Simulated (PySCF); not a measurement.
# C4H9Cl3OSi2 (SMILES CO[SiH2]/C=C(/[SiH2]Cl)C(Cl)Cl): what the fields show

| atom | x (Å) | y (Å) | z (Å) |
| --- | --- | --- | --- |
| C | -2.6014 | -0.0680 | 1.2117 |
| O | -2.2266 | -0.8261 | 0.0977 |
| Si | -1.5635 | -0.3688 | -1.3093 |
| C | 0.1098 | 0.4993 | -1.0814 |
| C | 1.1338 | 0.1182 | -0.3146 |
| Si | 2.7672 | 1.0758 | -0.1689 |
| Cl | 2.3748 | 2.9884 | -0.6678 |
| C | 1.0596 | -1.1319 | 0.4873 |
| Cl | 0.8773 | -0.7186 | 2.2153 |
| Cl | 2.5519 | -2.0736 | 0.2868 |
| H | -2.9606 | -0.7559 | 1.9778 |
| H | -3.3991 | 0.6313 | 0.9522 |
| H | -1.7517 | 0.4951 | 1.6044 |
| H | -2.4075 | 0.5808 | -2.0379 |
| H | -1.4407 | -1.6791 | -1.9324 |
| H | 0.2456 | 1.4270 | -1.6246 |
| H | 3.2693 | 1.0498 | 1.1989 |
| H | 3.7308 | 0.5433 | -1.1279 |
| H | 0.2211 | -1.7779 | 0.2253 |

Geometry: GFN2-xTB.

Computed with PySCF, PBE0/pcSseg-1, SCF density, gas phase, non-relativistic.

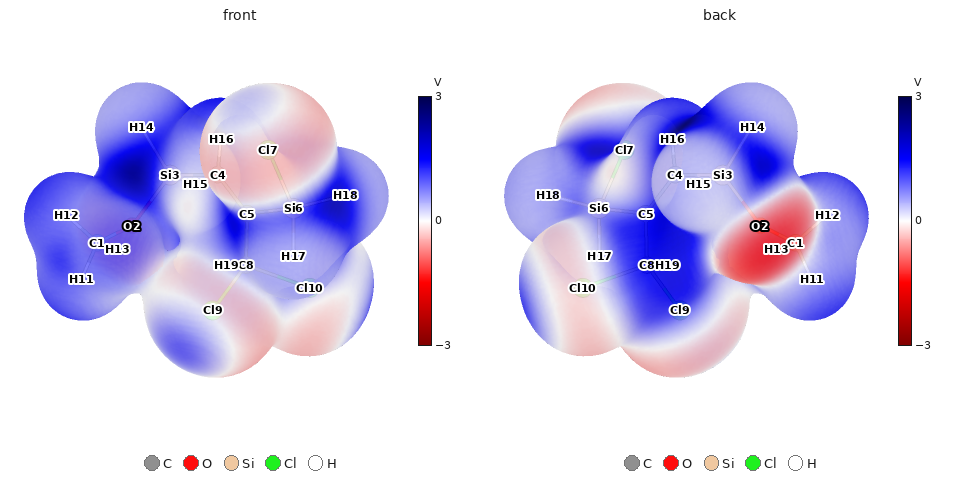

Figure 1. The electrostatic potential painted on the density surface at 0.004 e/bohr³, seen from the front and from behind; red is negative and blue positive.

**Which sites attract a positive test charge, and which a negative one?**

A positive charge is drawn to the negative regions and a negative charge to the positive ones. The most negative region (about −1.2 V) lies over O2, the most positive (about +2.3 V) over Si3. Cl9 shows a σ-hole: about +1.0 V at the tip opposite its bond, against about 0.0 V on its flanks. Cl10 shows a σ-hole: about +1.1 V at the tip opposite its bond, against about +0.1 V on its flanks. O2 is a likely acceptor of a hydrogen bond.

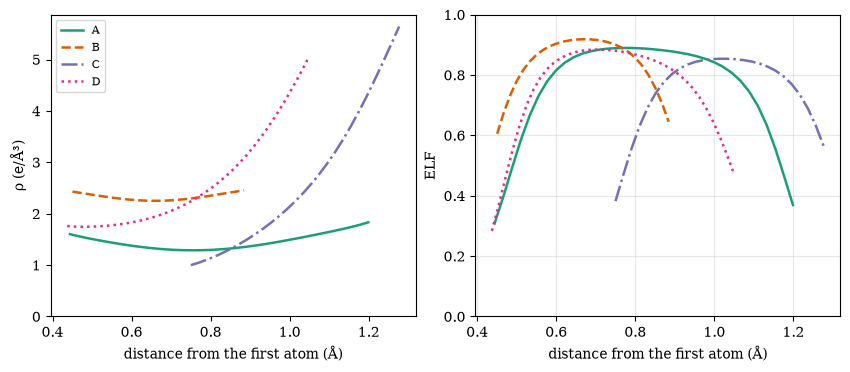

Figure 2. Total electron density and ELF along straight lines between neighbouring atoms. The curves leave out the atomic cores.

**Which curve belongs to which contact (C–C, C–Cl, C–O and Si–O)? The first atom named is at distance zero.**

Curve A: C–Cl (1.78 Å): the density is about 1.4 e/Å³ at the midpoint; the ELF peaks at about 0.90 between the atoms; localised, covalent bonding. Curve B: C–C (1.33 Å): ρ is about 2.3 e/Å³ halfway; the ELF peaks at about 0.90 between the atoms: a multiple bond. Curve C: Si–O (1.62 Å): ρ at the midpoint is about 1.2 e/Å³; the ELF peaks at about 0.85 between the atoms: a short, strongly polar bond. Curve D: C–O (1.40 Å): the density is about 2.1 e/Å³ at the midpoint, with its minimum of 1.7 e/Å³ about 0.5 Å from C; the ELF peaks at about 0.90 between the atoms, as expected for a polar covalent bond.

The PBE0/pcSseg-1 NMR shielding run behind this (19 atoms in its input) took 2.2 min of wall time on one thread of Arm Neoverse N1, with a peak memory of 1.2 GiB. The host was shared with other jobs.
